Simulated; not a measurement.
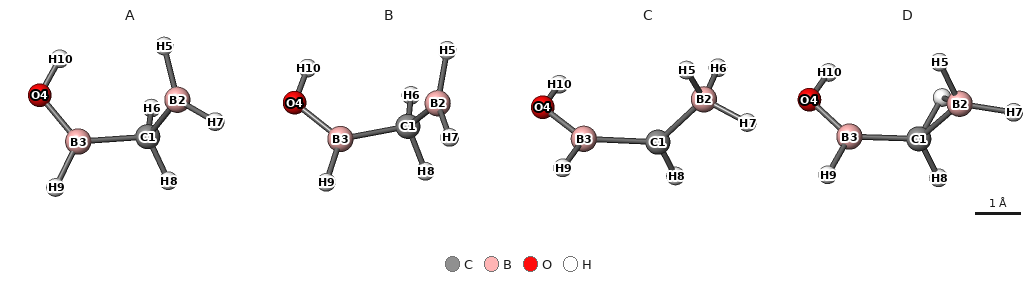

4 geometries from one relaxation of CH$_{6}$B$_{2}$O, in shuffled order. Style: ball-and-stick. Shown at a tilt.



Level of theory: RKS PBE-D4/def2-SVP. (force threshold 0.03 eV/Å; at most 250 steps)

### Order the frames from highest to lowest energy.

C, D, A, B. They are steps 0, 6, 15, 38, at +259.4 kJ/mol, +40.9 kJ/mol, +5.60 kJ/mol relative to the last. After 33 accepted moves (38 points after the start) the energy has fallen by 259.4 kJ/mol. Largest force component: 3.4 eV/Å at the start, 0.0076 eV/Å at the end. The line search rejected the trial steps at points 11, 17, 24, 25, 37 of the run, counted from 0. The forces were under the threshold at step 22 (counted from 0), but the run went on from there. H6 moves most after the best rigid fit: 1.57 Å. By element the largest moves are H 1.57 Å, C 0.50 Å, B 0.40 Å, O 0.35 Å. Among the contacts that change: B2–H6 1.150 → 2.250 Å, C1–H6 2.154 → 1.110 Å, C1–B3 1.681 → 1.592 Å, B2–H5 1.150 → 1.219 Å. New bonds form, among them: C1–H6 (2.15 → 1.11 Å). Bonds break, among them: B2–H6 (1.15 → 2.25 Å). Bond angles that change, for instance: B2–C1–B3 124.8° → 105.0°, B3–C1–H8 118.8° → 103.4°, H5–B2–H7 109.8° → 118.3°. Cost: 51 s on 2 threads of Arm Neoverse V1, with other jobs on the host.
